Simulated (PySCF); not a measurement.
**Single-point calculation of O2**

- system: O2, multiplicity 3
- method: ROHF/6-311g**, casscf (PySCF 2.14.0)

The run did not end well.

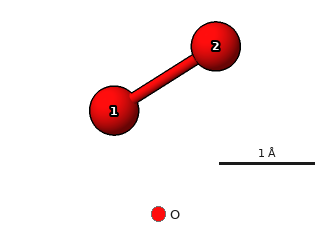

Fig. 1: The structure (ball-and-stick view, seen at an oblique angle; atoms are numbered from 1 in the order of the input).

### The input
```python
from pyscf import gto, scf, mcscf

mol = gto.M(
    atom='O 0 0 0; O 0 0 1.38',
    basis='6-311g**',
    charge=0,
    spin=2,
    symmetry=True,
    verbose=4,
)
mf = scf.ROHF(mol)
mf = mf.density_fit(auxbasis='def2-universal-jkfit')
mf = mf.newton()
mf.kernel()
mc = mcscf.CASSCF(mf, 4, 4)
mc.kernel()
mc.analyze()
mf.dip_moment()
print('orbital energies (hartree):', mf.mo_energy[..., max(0, mol.nelec[1]-3):mol.nelec[0]+3].round(4))
```

Run on 1 CPU thread, shared host.

Command:
```bash
OMP_NUM_THREADS=1 python input.py
```

### Output
```
PySCF version 2.14.0

[INPUT] verbose = 4
[INPUT] num. atoms = 2
[INPUT] num. electrons = 16
[INPUT] charge = 0
[INPUT] spin (= nelec alpha-beta = 2S) = 2
[INPUT] symmetry True subgroup None
[INPUT] Mole.unit = angstrom
[INPUT] Symbol           X                Y                Z      unit          X                Y                Z       unit  Magmom
[INPUT]  1 O      0.000000000000   0.000000000000   0.000000000000 AA    0.000000000000   0.000000000000   0.000000000000 Bohr   0.0
[INPUT]  2 O      0.000000000000   0.000000000000   1.380000000000 AA    0.000000000000   0.000000000000   2.607822051900 Bohr   0.0

nuclear repulsion = 24.5415518107826
point group symmetry = Dooh
symmetry origin: [0.         0.         1.30391103]
symmetry axis x: [1. 0. 0.]
symmetry axis y: [0. 1. 0.]
symmetry axis z: [0. 0. 1.]
num. orbitals of irrep A1g = 8
num. orbitals of irrep E1gx = 4
num. orbitals of irrep E1gy = 4
num. orbitals of irrep A1u = 8
num. orbitals of irrep E1uy = 4
num. orbitals of irrep E1ux = 4
num. orbitals of irrep E2gx = 1
num. orbitals of irrep E2gy = 1
num. orbitals of irrep E2uy = 1
num. orbitals of irrep E2ux = 1
number of shells = 16
number of NR pGTOs = 62
number of NR cGTOs = 36
basis = 6-311g**
ecp = {}
Freeze 0 electrons in irreps []
    16 free electrons in irreps A1g E1gx E1gy A1u E1uy E1ux E2gx E2gy E2uy E2ux

******** <class 'pyscf.soscf.newton_ah.SecondOrderDFSymAdaptedROHF'> ********
method = SecondOrderDFSymAdaptedROHF
initial guess = minao
damping factor = 0
level_shift factor = 0
DIIS = <class 'pyscf.scf.diis.CDIIS'>
diis_start_cycle = 1
diis_space = 8
diis_damp = 0
SCF conv_tol = 1e-09
SCF conv_tol_grad = None
SCF max_cycles = 50
direct_scf = False
num. doubly occ = 7  num. singly occ = 2
******** <class 'pyscf.df.df_jk.DFSymAdaptedROHF'> Newton solver flags ********
SCF tol = 1e-09
conv_tol_grad = None
max. SCF cycles = 50
direct_scf = False
max_cycle_inner = 12
max_stepsize = 0.05
ah_start_tol = 1e+09
ah_level_shift = 0
ah_conv_tol = 1e-12
ah_lindep = 1e-14
ah_start_cycle = 1
ah_max_cycle = 40
ah_grad_trust_region = 2.5
kf_interval = 4
kf_trust_region = 5
canonicalization = True
Set conv_tol_grad to 3.16228e-05
******** <class 'pyscf.df.df.DF'> ********
auxbasis = def2-universal-jkfit
HOMO (E1gy) = -0.268080344238985  LUMO (A1u) = 0.101541313133154
Initial guess E= -149.54654499663  |g|= 0.33094
macro= 0  E= -149.56948794008  delta_E= -0.0229429  |g|= 0.0141245  3 KF 9 JK
macro= 1  E= -149.569487952698  delta_E= -1.26178e-08  |g|= 0.000264558  1 KF 4 JK
macro= 2  E= -149.569487952698  delta_E= -1.98952e-13  |g|= 5.09148e-06  1 KF 2 JK
Canonicalize SCF orbitals
macro X = 3  E=-149.569487952698  |g|= 5.09148e-06  total 6 KF 19 JK
converged SCF energy = -149.569487952698

******** <class 'pyscf.mcscf.df.DFSymAdaptedCASSCF'> ********
CAS (3e+1e, 4o), ncore = 6, nvir = 26
max_cycle_macro = 50
max_cycle_micro = 4
conv_tol = 1e-07
conv_tol_grad = None
orbital rotation max_stepsize = 0.02
orbital rotation threshold for CI restart = 0.01
augmented hessian ah_max_cycle = 30
augmented hessian ah_conv_tol = 1e-12
augmented hessian ah_linear dependence = 1e-14
augmented hessian ah_level shift = 1e-08
augmented hessian ah_start_tol = 2.5
augmented hessian ah_start_cycle = 3
augmented hessian ah_grad_trust_region = 3
kf_trust_region = 3
kf_interval = 4
ci_response_space = 4
ci_grad_trust_region = 3
with_dep4 0
natorb = False
canonicalization = True
sorting_mo_energy = False
ao2mo_level = 2
internal_rotation = False
******** <class 'pyscf.fci.direct_spin1_symm.FCISolver'> ********
max. cycles = 50
conv_tol = 1e-08
davidson only = False
linear dependence = 1e-12
level shift = 0.001
max iter space = 12
nroots = 1
pspace_size = 400
spin = None
CI wfn symmetry = None
DFCASCI/DFCASSCF: density fitting for JK matrix and 2e integral transformation
Symmetries of active orbitals: E1ux E1gx E1gy A1u
Active space CI wfn symmetry = A2g
pyscf.lib.exceptions.PointGroupSymmetryError: Incomplete 2D-irrep orbitals for cylindrical symmetry.
orbsym = [7 2 3 5]. Retry <class 'pyscf.fci.direct_spin1_symm.FCISolver'> with D2h subgroup symmetry.
```

### Outcome

| quantity | value |
| --- | --- |
| outcome | ended with an error |
| SCF energy | −149.569488 hartree |
| wall time | 0.97 s |

The run ended with an error: “Incomplete 2D-irrep orbitals for cylindrical symmetry.”

Hardware: one thread of Arm Neoverse V1. The machine was shared with other jobs.
